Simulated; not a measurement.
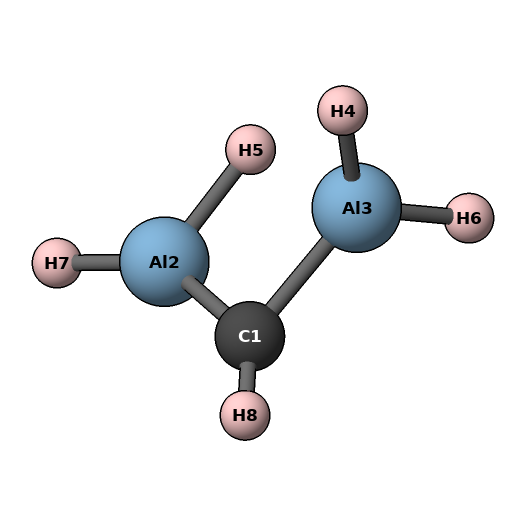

The questions are on Mulliken charges. The species is neutral and a spin doublet. Computed geometry: PBE0-D4/def2-TZVP optimisation. No frequency run is at hand to confirm it as a minimum. Level of theory: UKS PBE0-D4/def2-TZVP.

**Which atom carries the highest charge (most positive or least negative)?**

Al2 (0.37 e).

**And the lowest?**

C1 (−0.43 e).

Give the Mulliken charges atom by atom.

```tsv
atom	value (e)
C1	−0.43
Al2	0.37
Al3	0.30
H4	−0.12
H5	−0.08
H6	−0.12
H7	−0.07
H8	0.15
```

Mulliken values depend strongly on the basis set and can even reverse the polarity of a bond.

Time and hardware: the PBE0-D4/def2-TZVP run behind this (8 atoms in its input) took 27 s of wall time on 2 threads of Intel Xeon 6975P-C. The host was shared, so the time is rough. The program was a development build.
